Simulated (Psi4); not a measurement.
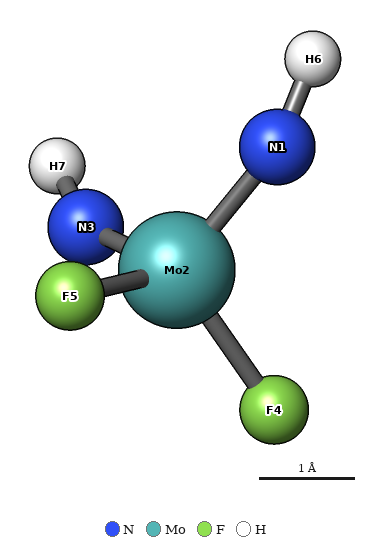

*The structure as given in the input (ball-and-stick view, seen at a tilt; atoms are numbered from 1 in the order of the input). Sticks mark near contacts.*

## Property calculation, with input and output: MoN2H2F2

System: MoN2H2F2, SMILES [NH]=[Mo](=[NH])([F])[F].
Method: PBE0/def2-TZVPP, RKS, dispersion D4, core potentials def2 (Psi4 1.11).

The geometry was optimised with PBE0/def2-TZVP.

## Output
```
=> Loading Basis Set <=

    Name: DEF2-TZVPP
    Role: ORBITAL
    Keyword: BASIS

    !!!  WARNING: ECP capability is in beta. Please check occupations closely.  !!!

   => PBE0-D4(BJ,EEQ)ATM: Empirical Dispersion <=

        a1 =       0.400856
        a2 =       5.029288
       alp =      16.000000
        s6 =       1.000000
        s8 =       1.200655
        s9 =       1.000000
        ga =       3.000000
        gc =       2.000000
        wf =       6.000000

         ---------------------------------------------------------
                                   SCF
                              RKS Reference
                        2 Threads,   5245 MiB Core
         ---------------------------------------------------------

  ==> Geometry <==

    Molecular point group: c1
    Full point group: C1

    Geometry (in Angstrom), charge = 0, multiplicity = 1:

       Center              X                  Y                   Z               Mass
    ------------   -----------------  -----------------  -----------------  -----------------
         N           -0.970661595944     0.456182286341     1.364017450274    14.003074004430
         MO           0.007369404056    -0.006688713659     0.035020450274    97.905404820000
         N            1.390110404056    -0.819723713659     0.636525450274    14.003074004430
         F           -0.958026595944    -1.193300713659    -1.015251549726    18.998403162730
         F            0.568533404056     1.531556286341    -0.837703549726    18.998403162730
         H           -1.174560595944     0.509611286341     2.353456450274     1.007825032230
         H            1.972984404056    -1.185082713659     1.378090450274     1.007825032230

  Running in c1 symmetry.

  Rotational constants: A =      0.12574  B =      0.10946  C =      0.10156 [cm^-1]
  Rotational constants: A =   3769.72627  B =   3281.46008  C =   3044.71946 [MHz]
  Nuclear repulsion =  221.787820711402730

  Charge       = 0
  Multiplicity = 1
  Electrons    = 48
  Nalpha       = 24
  Nbeta        = 24

  ==> Algorithm <==

  SCF Algorithm Type is DF.
  DIIS enabled.
  MOM disabled.
  Fractional occupation disabled.
  Guess Type is SAD.
  Energy threshold   = 1.00e-06
  Density threshold  = 1.00e-06
  Integral threshold = 1.00e-12

  ==> Primary Basis <==

  Basis Set: DEF2-TZVPP
    Blend: DEF2-TZVPP
    Number of shells: 72
    Number of basis functions: 208
    Number of Cartesian functions: 245
    Spherical Harmonics?: true
    Max angular momentum: 4

  Core potential: DEF2-TZVPP
    Number of shells: 4
    Number of ECP primitives: 14
    Number of ECP core electrons: 28
    Max angular momentum: 3

  ==> DFT Potential <==

   => LibXC <=

    Version 7.1.2

   => Composite Functional: PBE0-D4BJEEQATM <=

    PBE0-d4bjeeqatm Hyb-GGA Exchange-Correlation Functional

    Deriv               =              1
    GGA                 =           TRUE
    Meta                =          FALSE

    Exchange Hybrid     =           TRUE
    MP2 Hybrid          =          FALSE

   => Exchange Functionals <=

    0.7500   Perdew, Burke & Ernzerhof

   => Exact (HF) Exchange <=

    0.2500               HF

   => Correlation Functionals <=

    1.0000   Perdew, Burke & Ernzerhof

   => LibXC Density Thresholds  <==

    XC_HYB_GGA_XC_PBEH:  1.00E-15

   => Molecular Quadrature <=

    Radial Scheme          =       TREUTLER
    Pruning Scheme         =           NONE
    Nuclear Scheme         =       TREUTLER

    Blocking Scheme        =         OCTREE
    BS radius alpha        =              1
    Pruning alpha          =              1
    Radial Points          =             99
    Spherical Points       =            590
    Total Points           =         393218
    Total Blocks           =           2859
    Max Points             =            256
    Max Functions          =            197
    Weights Tolerance      =       1.00E-15

   => Loading Basis Set <=

    Name: (DEF2-TZVPP AUX)
    Role: JKFIT
    Keyword: DF_BASIS_SCF

  ==> Integral Setup <==

  DFHelper Memory: AOs need 0.198 GiB; user supplied 2.276 GiB.
  SCF_SUBTYPE=INCORE selected. In-core MEM_DF algorithm will be used.
  Using in-core AOs.

  ==> MemDFJK: Density-Fitted J/K Matrices <==

    J tasked:                   Yes
    K tasked:                   Yes
    wK tasked:                   No
    Memory [MiB]:              2330
    Algorithm:                 Core
    Schwarz Cutoff:           1E-12
    Mask sparsity (%):       5.4271
    Fitting Condition:        1E-10

   => Auxiliary Basis Set <=

  Basis Set: (DEF2-TZVPP AUX)
    Blend: DEF2-UNIVERSAL-JKFIT
    Number of shells: 161
    Number of basis functions: 599
    Number of Cartesian functions: 796
    Spherical Harmonics?: true
    Max angular momentum: 6

  Cached 100.0% of DFT collocation blocks in 1.566 [GiB].

  Minimum eigenvalue in the overlap matrix is 5.5881015210E-04.
  Reciprocal condition number of the overlap matrix is 9.3466433023E-05.
    Using symmetric orthogonalization.

  ==> Pre-Iterations <==

  SCF Guess: Superposition of Atomic Densities via on-the-fly atomic UHF (no occupation information).

   -------------------------
    Irrep   Nso     Nmo
   -------------------------
     A        208     208
   -------------------------
    Total     208     208
   -------------------------

  ==> Iterations <==

                           Total Energy        Delta E     RMS |[F,P]|

   @DF-RKS iter SAD:  -377.36321449043407   -3.77363e+02   0.00000e+00
   @DF-RKS iter   1:  -377.30567821457026    5.75363e-02   8.48407e-03 DIIS/ADIIS
   @DF-RKS iter   2:  -366.88595644232794    1.04197e+01   2.27470e-02 DIIS/ADIIS
   @DF-RKS iter   3:  -378.29448913859778   -1.14085e+01   4.20222e-03 DIIS/ADIIS
   @DF-RKS iter   4:  -378.39110968288230   -9.66205e-02   3.18303e-03 DIIS/ADIIS
   @DF-RKS iter   5:  -378.54344874515630   -1.52339e-01   6.35701e-04 DIIS/ADIIS
   @DF-RKS iter   6:  -378.54693205885292   -3.48331e-03   4.62820e-04 DIIS/ADIIS
   @DF-RKS iter   7:  -378.55001413443244   -3.08208e-03   2.41983e-04 DIIS/ADIIS
   @DF-RKS iter   8:  -378.55102707504233   -1.01294e-03   4.25674e-05 DIIS
   @DF-RKS iter   9:  -378.55105791480457   -3.08398e-05   6.41448e-06 DIIS
   @DF-RKS iter  10:  -378.55105851741467   -6.02610e-07   8.00369e-07 DIIS
  Energy and wave function converged.

  ==> Post-Iterations <==

   Electrons on quadrature grid:
      Ntotal   =   47.9999907048 ; deviation = -9.295e-06

    Orbital Energies [Eh]
    ---------------------

    Doubly Occupied:

       1A    -24.761058     2A    -24.761027     3A    -14.409547
       4A    -14.409273     5A     -2.715962     6A     -1.715699
       7A     -1.711485     8A     -1.709493     9A     -1.186491
      10A     -1.177986    11A     -0.835158    12A     -0.829170
      13A     -0.521147    14A     -0.513578    15A     -0.496258
      16A     -0.483673    17A     -0.468982    18A     -0.464109
      19A     -0.438480    20A     -0.434369    21A     -0.360195
      22A     -0.347934    23A     -0.325624    24A     -0.312194

    Virtual:

      25A     -0.076726    26A     -0.058326    27A     -0.043578
      28A     -0.027257    29A      0.000852    30A      0.004414
      31A      0.040245    32A      0.040897    33A      0.056168
      34A      0.115915    35A      0.145756    36A      0.187733
      37A      0.265063    38A      0.272425    39A      0.295923
      40A      0.296760    41A      0.304340    42A      0.311065
      43A      0.346714    44A      0.351382    45A      0.401886
      46A      0.413520    47A      0.421468    48A      0.423276
      49A      0.488609    50A      0.489346    51A      0.551785
      52A      0.559049    53A      0.577759    54A      0.597342
      55A      0.604005    56A      0.645965    57A      0.698227
      58A      0.699813    59A      0.747752    60A      0.761636
      61A      0.803557    62A      0.811885    63A      0.831217
      64A      0.843933    65A      0.851648    66A      0.959389
      67A      0.960933    68A      0.971979    69A      0.992821
      70A      0.995549    71A      1.059191    72A      1.079636
      73A      1.091259    74A      1.097288    75A      1.155577
      76A      1.156089    77A      1.184103    78A      1.209459
      79A      1.212216    80A      1.285194    81A      1.313636
      82A      1.335158    83A      1.353583    84A      1.415007
      85A      1.508816    86A      1.563668    87A      1.610642
      88A      1.646795    89A      1.661386    90A      1.739684
      91A      1.744491    92A      1.745973    93A      1.863011
      94A      1.865254    95A      1.933929    96A      1.956310
      97A      2.000614    98A      2.092216    99A      2.094643
     100A      2.138854   101A      2.148218   102A      2.157545
     103A      2.230758   104A      2.283863   105A      2.290758
     106A      2.308038   107A      2.313890   108A      2.402810
     109A      2.421811   110A      2.494548   111A      2.509941
     112A      2.537990   113A      2.619660   114A      2.645206
     115A      2.686186   116A      2.718141   117A      2.761501
     118A      2.792687   119A      2.804452   120A      2.837582
     121A      2.842781   122A      2.902399   123A      2.948530
     124A      2.977502   125A      2.990636   126A      3.012381
     127A      3.067728   128A      3.088992   129A      3.225586
     130A      3.251270   131A      3.300881   132A      3.311767
     133A      3.383911   134A      3.402136   135A      3.402476
     136A      3.451395   137A      3.456224   138A      3.593376
     139A      3.655372   140A      3.699849   141A      3.749292
     142A      3.860593   143A      3.916538   144A      3.929739
     145A      3.939127   146A      3.952608   147A      3.998619
     148A      4.001016   149A      4.012047   150A      4.037220
     151A      4.041199   152A      4.042490   153A      4.160386
     154A      4.426167   155A      4.478425   156A      4.485396
     157A      4.487105   158A      4.541612   159A      4.593321
     160A      4.604768   161A      4.635152   162A      4.672512
     163A      4.774143   164A      4.778899   165A      4.806234
     166A      4.862243   167A      4.926307   168A      4.938533
     169A      5.100139   170A      5.309364   171A      5.710701
     172A      5.744997   173A      5.760598   174A      5.825494
     175A      5.959017   176A      6.079568   177A      6.501582
     178A      6.845085   179A      6.886430   180A      6.886443
     181A      6.889679   182A      6.890176   183A      6.901144
     184A      6.902770   185A      6.909136   186A      6.939286
     187A      6.974486   188A      6.993901   189A      7.016714
     190A      7.033661   191A      7.065907   192A      7.075076
     193A      8.316936   194A      8.318751   195A      8.337325
     196A      8.356436   197A      8.550829   198A      8.626277
     199A      8.650306   200A      8.660245   201A      8.981201
     202A      8.992781   203A     25.176069   204A     32.399796
     205A     32.676345   206A     57.106583   207A     57.135548
     208A     85.837572

    Final Occupation by Irrep:
              A
    DOCC [    24 ]
    NA   [    24 ]
    NB   [    24 ]

  @DF-RKS Final Energy:  -378.55105851741467

   => Energetics <=

    Nuclear Repulsion Energy =            221.7878207114027305
    One-Electron Energy =                -986.6520782090942703
    Two-Electron Energy =                 419.0199097791361851
    DFT Exchange-Correlation Energy =     -32.7015200251587430
    Empirical Dispersion Energy =          -0.0051907737005195
    VV10 Nonlocal Energy =                  0.0000000000000000
    Total Energy =                       -378.5510585174146740

Computation Completed

Properties will be evaluated at   0.000000,   0.000000,   0.000000 [a0]

Properties computed using the SCF density matrix

 Multipole Moments:

 ------------------------------------------------------------------------------------
     Multipole            Electronic (a.u.)      Nuclear  (a.u.)        Total (a.u.)
 ------------------------------------------------------------------------------------

 L = 1.  Multiply by 2.5417464519 to convert [e a0] to [Debye]
 Dipole X            :         -0.3731833            0.6279530            0.2547697
 Dipole Y            :          0.2982280           -0.5094763           -0.2112484
 Dipole Z            :         -1.7705686            2.9272568            1.1566883
 Magnitude           :                                                    1.2031048

 ------------------------------------------------------------------------------------

	total time  =         23 seconds =       0.38 minutes

Properties will be evaluated at   0.000000,   0.000000,   0.000000 [a0]
OEProp: No title given, name of density matrix used for the following properties is 'SCF density'

 Multipole Moments:

 ------------------------------------------------------------------------------------
     Multipole            Electronic (a.u.)      Nuclear  (a.u.)        Total (a.u.)
 ------------------------------------------------------------------------------------

 L = 1.  Multiply by 2.5417464519 to convert [e a0] to [Debye]
 Dipole X            :         -0.3731833            0.6279530            0.2547697
 Dipole Y            :          0.2982280           -0.5094763           -0.2112484
 Dipole Z            :         -1.7705686            2.9272568            1.1566883
 Magnitude           :                                                    1.2031048

 ------------------------------------------------------------------------------------
  Mulliken Charges: (a.u.)
   Center  Symbol    Alpha    Beta     Spin     Total
       1     N     3.79719  3.79719  0.00000 -0.59438
       2    MO     6.21015  6.21015  0.00000  1.57970
       3     N     3.79776  3.79776  0.00000 -0.59551
       4     F     4.70126  4.70126  0.00000 -0.40252
       5     F     4.70124  4.70124  0.00000 -0.40248
       6     H     0.39620  0.39620  0.00000  0.20759
       7     H     0.39620  0.39620  0.00000  0.20760

   Total alpha = 24.00000, Total beta = 24.00000, Total charge = -0.00000

  Lowdin Charges: (a.u.)
   Center  Symbol    Alpha    Beta     Spin     Total
       1     N     3.48151  3.48151  0.00000  0.03698
       2    MO     6.83309  6.83309  0.00000  0.33383
       3     N     3.48125  3.48125  0.00000  0.03749
       4     F     4.56625  4.56625  0.00000 -0.13250
       5     F     4.56624  4.56624  0.00000 -0.13248
       6     H     0.53584  0.53584  0.00000 -0.07169
       7     H     0.53582  0.53582  0.00000 -0.07164

  Total alpha = 24.00000, Total beta = 24.00000, Total charge = -0.00000

  Wiberg Bond Indices using Orthogonal Lowdin Orbitals:

  Irrep: 1 Size: 7 x 7

                 1                   2                   3                   4                   5

    1     0.00000000000000     2.63214591848023     0.18285639255670     0.08085422306901     0.08100875908871
    2     2.63214591848023     0.00000000000000     2.63478977908094     1.46626584612768     1.46605837884435
    3     0.18285639255670     2.63478977908094     0.00000000000000     0.08085359106623     0.08103143007279
    4     0.08085422306901     1.46626584612768     0.08085359106623     0.00000000000000     0.02407816096136
    5     0.08100875908871     1.46605837884435     0.08103143007279     0.02407816096136     0.00000000000000
    6     1.18808063032870     0.22704064308256     0.01920705678797     0.00685820482208     0.00686695984404
    7     0.01910566044830     0.22676487857740     1.18800330317760     0.00686294663888     0.00686954560198

                 6                   7

    1     1.18808063032870     0.01910566044830
    2     0.22704064308256     0.22676487857740
    3     0.01920705678797     1.18800330317760
    4     0.00685820482208     0.00686294663888
    5     0.00686695984404     0.00686954560198
    6     0.00000000000000     0.00240955944469
    7     0.00240955944469     0.00000000000000

  Atomic Valences:

 #  #
 Irrep: 1
      1:    4.184051583971646
      2:    8.653065444193153
      3:    4.186741552742224
      4:    1.665772972685243
      5:    1.665913234413231
      6:    1.450463054310046
      7:    1.450015893888859
```

## Standard output
```
E = -378.551058517
```

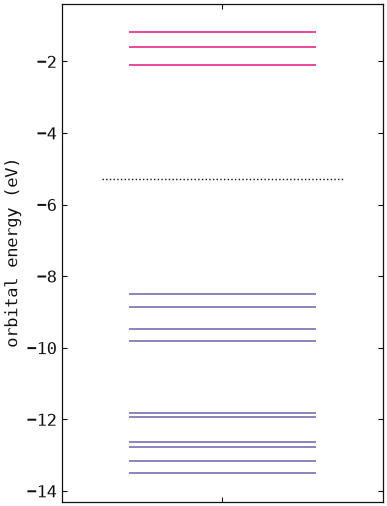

*Orbital energies near the frontier; the dotted line parts filled from empty levels, and levels within 0.02 eV of each other stand side by side.*

Highest filled −8.50 eV, lowest empty −2.09 eV, 6.41 eV apart.

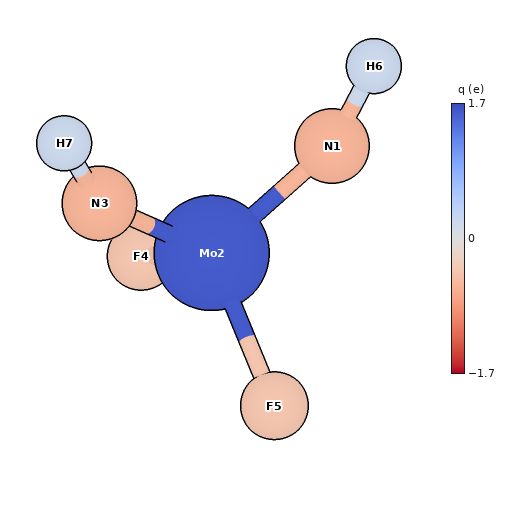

*Mulliken charges, as the colour of each atom (ball-and-stick view, seen at a tilt; atoms are numbered from 1 in the order of the input; Mulliken charges depend strongly on the basis).*

By element: N −0.60 to −0.59, Mo +1.58, F −0.40 and H +0.21 e.

This output came from the following input.

## Input (job.py)
```python
import psi4

psi4.set_memory(5500000000)
psi4.set_num_threads(2)
psi4.core.set_output_file('output.dat', False)

geom = psi4.geometry("""
0 1
N     -1.026941     0.523124     0.857239
Mo    -0.048910     0.060253    -0.471758
N      1.333831    -0.752782     0.129747
F     -1.014306    -1.126359    -1.522030
F      0.512254     1.598498    -1.344482
H     -1.230840     0.576553     1.846678
H      1.916705    -1.118141     0.871312
units angstrom
symmetry c1
""")

psi4.set_options({
    'basis': 'def2-TZVPP',
    'reference': 'rks',
    'scf_type': 'df',
    'dft_radial_points': 99,
    'dft_spherical_points': 590,
})

e_tot, wfn = psi4.energy("PBE0-D4", molecule=geom, return_wfn=True)
psi4.oeprop(wfn, "DIPOLE", "MULLIKEN_CHARGES", "LOWDIN_CHARGES", "WIBERG_LOWDIN_INDICES")
print('E =', round(e_tot, 9))
```

Launch command:
```bash
python job.py
```

## Key numbers

```csv
quantity,value
outcome,converged
total energy,−378.551059 hartree
dispersion energy,−0.005191 hartree
basis functions,208
HOMO,−8.50 eV
LUMO,−2.09 eV
dipole moment,3.06 D
hardware,"2 threads of AMD EPYC (Zen 3), 32 GiB of memory available, shared host"
wall time,25 s (CPU time 76 s)
peak memory,2 GiB
```
